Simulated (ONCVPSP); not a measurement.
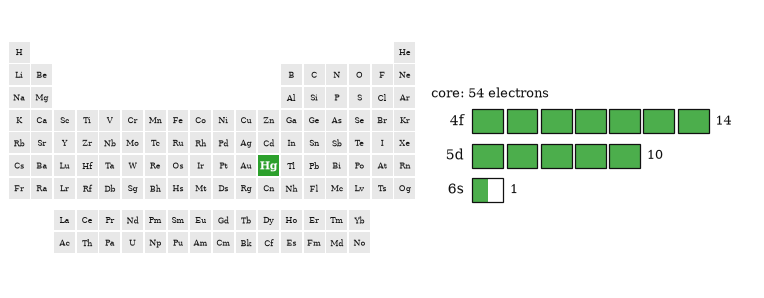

**Figure 1.** Left, the place of mercury in the periodic table; right, the valence shells of the reference configuration: a box for each of the 2l + 1 orbitals, shaded by the share of the shell that is filled, with the electron count at the right.

# Run report: Hg, pseudopotential generation (part 1 of 2)

- system: mercury (Hg, Z = 80), core [Xe], reference valence 4f14 5d10 6s1 (an ion of charge +1), valence charge 26.
- method: ONCV potential, PBEsol, scalar-relativistic, made with ONCVPSP 4.0.1

## Input
```
# ATOM AND REFERENCE CONFIGURATION
# atsym  z   nc   nv     iexc    psfile
  Hg 80.00   11    3  -116133      upf
#
#   n    l    f
    1    0    2.00
    2    0    2.00
    2    1    6.00
    3    0    2.00
    3    1    6.00
    3    2   10.00
    4    0    2.00
    4    1    6.00
    4    2   10.00
    5    0    2.00
    5    1    6.00
    4    3   14.00
    5    2   10.00
    6    0    1.00
#
# PSEUDOPOTENTIAL AND OPTIMIZATION
# lmax
    3
#
#   l,   rc,      ep,       ncon, nbas, qcut
    0    2.05    0.00    5    8    3.10
    1    2.00    0.22    4    9    4.80
    2    2.10    0.00    4    9    6.70
    3    0.50    0.00    3    8   40.80
#
# LOCAL POTENTIAL
# lloc, lpopt,  rc(5),   dvloc0
    4    5    0.30    0.00
#
# VANDERBILT-KLEINMAN-BYLANDER PROJECTORs
# l, nproj, debl
    0    2    1.50
    1    2    3.70
    2    2    2.20
    3    3    1.40
#
# MODEL CORE CHARGE
# icmod, fcfact, rcfact
    3    4.75    1.65
#
# LOG DERIVATIVE ANALYSIS
# epsh1, epsh2, depsh
   -5.00    5.00    0.04
#
# OUTPUT GRID
# rlmax, drl
    6.00    0.01
#
# TEST CONFIGURATIONS
# ncnf
    4
# nvcnf
#   n    l    f
    3
    4    3   14.00
    5    2   10.00
    6    0    2.00
#
    3
    4    3   14.00
    5    2   10.00
    6    0    0.00
#
    3
    4    3   14.00
    5    2    9.00
    6    0    0.00
#
    3
    4    3   13.00
    5    2   10.00
    6    0    2.00
#
```

Launched with:
```bash
oncvpsp.x < Hg.dat > Hg.out
```

## Output (extracts)
```
ONCVPSP  (Optimized Norm-Conservinng Vanderbilt PSeudopotential)
scalar-relativistic version 4.0.1

#   n    l    f        energy (Ha)
    1    0    2.00    -3.0563762E+03
    2    0    2.00    -5.4196677E+02
    2    1    6.00    -4.6737381E+02
    3    0    2.00    -1.2885686E+02
    3    1    6.00    -1.0731155E+02
    3    2   10.00    -8.4656161E+01
    4    0    2.00    -2.8578687E+01
    4    1    6.00    -2.1515956E+01
    4    2   10.00    -1.3143329E+01
    5    0    2.00    -4.6795374E+00
    5    1    6.00    -2.7802474E+00
    4    3   14.00    -3.8592460E+00
    5    2   10.00    -6.9367950E-01
    6    0    1.00    -5.4249406E-01

Reference configufation results
  iterations    23
  all-electron total energy (Ha)   -1.96169524D+04

Begin loop to  construct optimized pseudo wave functions
and semi-local pseudopoentials for all angular momenta

   Wellstate for l =  0  n =  7
     eigenvalue =   0.9575
     asymptotic potential =   1.4575
     half-point radius =  3.1978

Calculating optimized projector #   1

 for l=   0

    Fraction of norm inside rc  0.327435
    Optimizing pswf for qcut=   3.09 a_B^-1,  ecut=   4.77 Ha
    Residual kinetic energy error=  2.43D-03 Ha

    Energy error per electron        Cutoff
         Ha          eV             Ha
         0.01000     0.27211        3.56
         0.00100     0.02721       12.91
         0.00010     0.00272       36.08
         0.00001     0.00027       41.79

Calculating optimized projector #   2

 for l=   0

    Fraction of norm inside rc  0.199331
    Optimizing pswf for qcut=   3.09 a_B^-1,  ecut=   4.77 Ha
    Residual kinetic energy error=  3.36D-02 Ha

    Energy error per electron        Cutoff
         Ha          eV             Ha
         0.01000     0.27211        5.43
         0.00100     0.02721        7.09
         0.00010     0.00272       22.58
         0.00001     0.00027       41.10

WARNING wellstate: moderately localized bound state found for n= 6 l=  1
WARNING scattering state with energy  0.05000000
WARNING will be used for the first projector

   Wellstate for l =  1  n =  7
     eigenvalue =   0.0500
     asymptotic potential =   0.5500
     half-point radius =  9.6556

   Wellstate for l =  1  n =  8
     eigenvalue =   3.7500
     asymptotic potential =   4.2500
     half-point radius =  3.2734

Calculating optimized projector #   1

 for l=   1

    Fraction of norm inside rc  0.054540
    Optimizing pswf for qcut=   4.81 a_B^-1,  ecut=  11.57 Ha
    Residual kinetic energy error=  2.49D-04 Ha

    Energy error per electron        Cutoff
         Ha          eV             Ha
         0.01000     0.27211        1.11
         0.00100     0.02721        8.50
         0.00010     0.00272       29.76
         0.00001     0.00027       67.34

Calculating optimized projector #   2

 for l=   1

    Fraction of norm inside rc  0.112968
    Optimizing pswf for qcut=   4.81 a_B^-1,  ecut=  11.57 Ha
    Residual kinetic energy error=  6.77D-03 Ha

    Energy error per electron        Cutoff
         Ha          eV             Ha
         0.01000     0.27211       11.19
         0.00100     0.02721       26.26
         0.00010     0.00272       81.40
         0.00001     0.00027       95.26

   Wellstate for l =  2  n =  7
     eigenvalue =   1.5063
     asymptotic potential =   2.0063
     half-point radius =  4.0157

Calculating optimized projector #   1

 for l=   2

    Fraction of norm inside rc  0.862434
    Optimizing pswf for qcut=   6.71 a_B^-1,  ecut=  22.50 Ha
    Residual kinetic energy error=  1.03D-05 Ha

    Energy error per electron        Cutoff
         Ha          eV             Ha
         0.01000     0.27211       14.44
         0.00100     0.02721       17.70
         0.00010     0.00272       20.08
         0.00001     0.00027       23.93

Calculating optimized projector #   2

 for l=   2

    Fraction of norm inside rc  0.134637
    Optimizing pswf for qcut=   6.71 a_B^-1,  ecut=  22.50 Ha
    Residual kinetic energy error=  2.65D-05 Ha

    Energy error per electron        Cutoff
         Ha          eV             Ha
         0.01000     0.27211       14.28
         0.00100     0.02721       18.04
         0.00010     0.00272       20.93
         0.00001     0.00027       28.64

WARNING wellstate: negative energy specified for n= 5 l=  3
WARNING scattering state with energy  0.25000000
WARNING will be used for the first projector

   Wellstate for l =  3  n =  5
     eigenvalue =   0.2500
     asymptotic potential =   0.7500
     half-point radius =  6.9711

   Wellstate for l =  3  n =  6
     eigenvalue =   1.6500
     asymptotic potential =   2.1500
     half-point radius =  3.5742

Calculating optimized projector #   1

 for l=   3

    Fraction of norm inside rc  0.612919
    Optimizing pswf for qcut=  40.79 a_B^-1,  ecut= 831.82 Ha
    Residual kinetic energy error=  7.56D-09 Ha

    Energy error per electron        Cutoff
         Ha          eV             Ha
         0.01000     0.27211      502.59
         0.00100     0.02721      584.05
         0.00010     0.00272      652.13
         0.00001     0.00027      708.29

Calculating optimized projector #   2

 for l=   3

    Fraction of norm inside rc  0.000810
    Optimizing pswf for qcut=  40.79 a_B^-1,  ecut= 831.82 Ha
    Residual kinetic energy error=  1.95D-11 Ha

    Energy error per electron        Cutoff
         Ha          eV             Ha
         0.01000     0.27211      183.69
         0.00100     0.02721      325.25
         0.00010     0.00272      439.52
         0.00001     0.00027      533.96

Calculating optimized projector #   3

 for l=   3

    Fraction of norm inside rc  0.011515
    Optimizing pswf for qcut=  40.79 a_B^-1,  ecut= 831.82 Ha
    Residual kinetic energy error=  3.77D-10 Ha

    Energy error per electron        Cutoff
         Ha          eV             Ha
         0.01000     0.27211      351.82
         0.00100     0.02721      462.25
         0.00010     0.00272      553.76
         0.00001     0.00027      630.10

Construct Vanderbilt / Kleinmman-Bylander projectors

B matrix Hermiticity error, ll=   0
   1   2    1.3219E-04

  Orthonormal projector coefficients  1.0416E+02  5.8930E+00

B matrix Hermiticity error, ll=   1
   1   2    1.5245E-04

  Orthonormal projector coefficients  4.9851E+01  4.1561E+00

B matrix Hermiticity error, ll=   2
   1   2   -2.5391E-04

  Orthonormal projector coefficients  1.4764E+01 -3.5161E+00

B matrix Hermiticity error, ll=   3
   1   2    2.7407E-04
   1   3   -1.4206E-03
   2   3    1.4365E-05

  Orthonormal projector coefficients -3.1071E+01 -9.4954E+00  6.7016E+00

Model core correction analysis
  based on d2Exc/dn_idn_j

d2excae - all-electron derivatives

   -3.127414D-02   -3.375010D-03   -1.009408D-03
   -3.375009D-03   -1.781285D-02   -1.088050D-02
   -1.009409D-03   -1.087867D-02   -2.989552D-02

d2excps - pseudofunction derivatives with no core correction

   -6.490271D-02   -4.457744D-03   -2.499562D-04
   -4.457742D-03   -2.460157D-02   -1.265942D-02
   -2.499559D-04   -1.265729D-02   -3.075946D-02

rms 2nd derivative error    1.148690E-02

rmatch, rhocmatch    1.0608    8.6263

Teter function model core charge with specified parameters

d2excps - pseudofunction derivatives with core correction

   -5.655827D-02   -2.891645D-03   -1.692532D-04
   -2.891654D-03   -1.525858D-02   -1.051779D-02
   -1.692518D-04   -1.051651D-02   -2.896214D-02

rms 2nd derivative error    8.490674E-03

Pseudoatom total energy -387.728357

Diagnostic tests using Vanderbilt-Kleinman-Bylander pseudopotentials
  1 or more projectors used as specified by nproj input data

   l    rcore       rmatch      e in        delta e   norm test  slope test

   0   2.0605875   2.1231514  -0.5424941  -0.0000011   1.0000511   0.9997980
run_diag: lschvkbbe ERROR   2   1   0  60  9.57505942E-01  8.11755348E-01
   0   2.0605875   2.1231514   0.9575059  -0.1457506   0.0378769   0.0511929

   1   2.0118664   2.0729511   0.0500000   0.0000087   1.0003409   1.0003409
run_diag: lschvkbbe ERROR   2   3   1  60  3.75000000E+00  3.32500000E+00
   1   2.0118664   2.0729511   3.7500000  -0.4250000   0.0861277   0.0296513

   2   2.1104885   2.1745675  -0.6936795  -0.0000040   1.0001193   1.0001250
   2   2.1104885   2.1745675   1.5063205   0.0000268   1.0001668   1.0001668

   3   0.5021895   0.5174370  -3.8592460   0.0149936   1.0010214   1.0043768
   3   0.5021895   0.5174370   0.2500000   0.0198301   1.0019807   1.0019807
   3   0.5021895   0.5174370   1.6500000   0.0186033   1.0021645   1.0021645

 Testing for bound ghosts
   n   l    E NL Schr. Eq   E Basis Diag.   E Cutoff

       0                     -107.232773     61.33  WARNING - GHOST(-)
       0                       -9.927251     61.33  WARNING - GHOST(-)
       0                       -4.531809     61.33  WARNING - GHOST(-)
   1   0       -0.542495       -0.539935     61.33

       1                      -69.754415     96.90  WARNING - GHOST(-)
       1                       -1.669993     96.90  WARNING - GHOST(-)
   2   1       -0.270959       -0.245852     96.90

       2                      -32.883578     99.73  WARNING - GHOST(-)
   3   2       -0.693684       -0.693624     99.73

   4   3       -3.844252       -3.817489   1955.19

 Testing for highly-localized positive-energy ghosts
       l    <radius>/rc     E Basis Diag.   E Cutoff

       1        0.217566        7.145423     96.90  WARNING - GHOST(+)

Test configuration 0

   n   l     f        eae           eps        diff
   1   0  2.0000-3056.37616635
   2   0  2.0000 -541.96677191
   2   1  6.0000 -467.37380944
   3   0  2.0000 -128.85686325
   3   1  6.0000 -107.31155052
   3   2 10.0000  -84.65616115
   4   0  2.0000  -28.57868655
   4   1  6.0000  -21.51595574
   4   2 10.0000  -13.14332856
   5   0  2.0000   -4.67953742
   5   1  6.0000   -2.78024740
   4   3 14.0000   -3.85924601   -3.84425241    1.50D-02
   5   2 10.0000   -0.69367950   -0.69368354   -4.05D-06
   6   0  1.0000   -0.54249406   -0.54249518   -1.11D-06

    Total energies and differences
      AE_ref= -1.96169524D+04  AE_tst= -1.96169524D+04  dif=  0.00D+00
      PS_ref= -3.87728357D+02  PS_tst= -3.87728357D+02  dif=  1.48D-12
      PSP excitation error= -1.48D-12

Test configuration 1

   n   l     f        eae           eps        diff
   1   0  2.0000-3056.04166317
   2   0  2.0000 -541.63490655
   2   1  6.0000 -467.04189027
   3   0  2.0000 -128.52440989
   3   1  6.0000 -106.97909135
   3   2 10.0000  -84.32393655
   4   0  2.0000  -28.24581757
   4   1  6.0000  -21.18309422
   4   2 10.0000  -12.81054601
   5   0  2.0000   -4.34552231
   5   1  6.0000   -2.44504919
   4   3 14.0000   -3.52640865   -3.51888609    7.52D-03
   5   2 10.0000   -0.36307045   -0.36351395   -4.43D-04
   6   0  2.0000   -0.25234442   -0.25173772    6.07D-04

    Total energies and differences
      AE_ref= -1.96169524D+04  AE_tst= -1.96173471D+04  dif= -3.95D-01
      PS_ref= -3.87728357D+02  PS_tst= -3.88122813D+02  dif= -3.94D-01
      PSP excitation error= -2.52D-04

Test configuration 2

   n   l     f        eae           eps        diff
   1   0  2.0000-3056.75105549
   2   0  2.0000 -542.33802137
   2   1  6.0000 -467.74514103
   3   0  2.0000 -129.22862762
   3   1  6.0000 -107.68332133
   3   2 10.0000  -85.02765379
   4   0  2.0000  -28.95079344
   4   1  6.0000  -21.88802706
   4   2 10.0000  -13.51526562
   5   0  2.0000   -5.05203915
   5   1  6.0000   -3.15348775
   4   3 14.0000   -4.23117108   -4.20725688    2.39D-02
   5   2 10.0000   -1.05877537   -1.05952872   -7.53D-04

    Total energies and differences
      AE_ref= -1.96169524D+04  AE_tst= -1.96162540D+04  dif=  6.98D-01
      PS_ref= -3.87728357D+02  PS_tst= -3.87028694D+02  dif=  7.00D-01
      PSP excitation error= -1.24D-03

Test configuration 3

   n   l     f        eae           eps        diff
   1   0  2.0000-3057.31618340
   2   0  2.0000 -542.90493661
   2   1  6.0000 -468.31205657
   3   0  2.0000 -129.79308926
   3   1  6.0000 -108.24776697
   3   2 10.0000  -85.59257788
   4   0  2.0000  -29.51346815
   4   1  6.0000  -22.45053554
   4   2 10.0000  -14.07764835
   5   0  2.0000   -5.60405700
   5   1  6.0000   -3.69598149
   4   3 14.0000   -4.79281829   -4.77945805    1.34D-02
   5   2  9.0000   -1.56206766   -1.56870905   -6.64D-03

    Total energies and differences
      AE_ref= -1.96169524D+04  AE_tst= -1.96149473D+04  dif=  2.01D+00
      PS_ref= -3.87728357D+02  PS_tst= -3.85718344D+02  dif=  2.01D+00
      PSP excitation error= -4.98D-03

Test configuration 4

   n   l     f        eae           eps        diff
   1   0  2.0000-3056.99440868
   2   0  2.0000 -542.63547370
   2   1  6.0000 -468.03612808
   3   0  2.0000 -129.59978274
   3   1  6.0000 -108.05297727
   3   2 10.0000  -85.39225256
   4   0  2.0000  -29.22511905
   4   1  6.0000  -22.13945371
   4   2 10.0000  -13.74648037
   5   0  2.0000   -4.97036505
   5   1  6.0000   -3.01858944
   4   3 13.0000   -4.44757792   -4.60653539   -1.59D-01
   5   2 10.0000   -0.84064485   -0.85371003   -1.31D-02
   6   0  2.0000   -0.59321714   -0.58429014    8.93D-03

    Total energies and differences
      AE_ref= -1.96169524D+04  AE_tst= -1.96133676D+04  dif=  3.58D+00
      PS_ref= -3.87728357D+02  PS_tst= -3.84071260D+02  dif=  3.66D+00
      PSP excitation error= -7.23D-02
```

(Continued in part 2.) Outcome of the run: generated, with a ghost state; the pseudo-atom misses its reference levels by up to 0.41 eV (4f).

The ONCVPSP run behind this took 12 s of wall time on one thread (processor not recorded).
